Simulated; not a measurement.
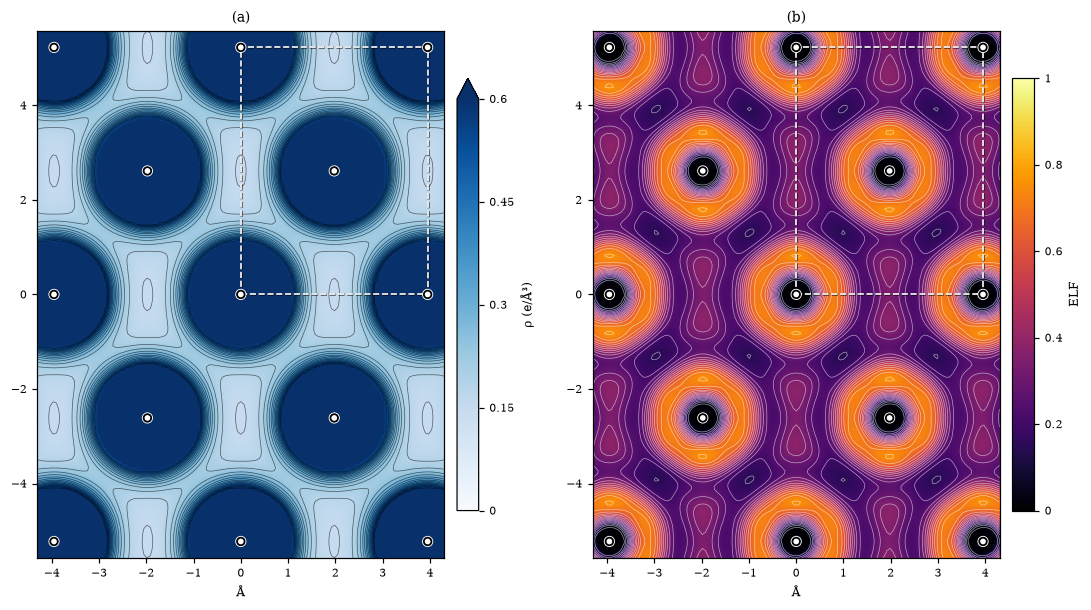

The picture shows: Pa. (a) valence charge density (pseudo); (b) electron localisation function on the (101̄) plane of the conventional cell. Circles mark the nuclei in the plane (Pa).

Space group I4/mmm; a generated structure, not necessarily the stable one; built by placing these elements on a known structure type; computed pressure about −6 GPa in this cell; computed without spin polarisation.

All numbers below come from an electronic-structure code, DFT PBE, scalar-relativistic, plane waves, PAW.

Core electrons are frozen (PAW), and the valence fields are smoothed inside the atomic spheres.

```
Pa
1.0
     3.95247    0.00000    0.00000
     0.00000    3.95247    0.00000
     0.00000    0.00000    3.41928
Pa
2
Direct
  0.00000 0.00000 0.00000
  0.50000 0.50000 0.50000
```

Question: Read the bonding off the picture.

Answer:
- The plane passes through Pa nuclei.
- Pa–Pa (3.28 Å): ρ at the midpoint is about 0.22 e/Å³; the ELF is about 0.15 at the midpoint: no localised pair shows between them.
- Between the atoms the lowest density in this plane is 0.15 e/Å³.
- The features right at Pa lie inside the PAW spheres, where the map follows smoothed inner orbitals and isn't to be read closely.

Run time: the PBE single point behind this needed 6.8 s of wall time on 2 threads of Arm Neoverse V2, with a peak memory of 0.52 GiB. Launch command: `dft run input.yaml --threads 2 --pin off --max-ram 5120MiB --backend cpu --events-out ev --progress --plain --runs-dir out`. The host was shared, so the time is rough. The program was a development build.
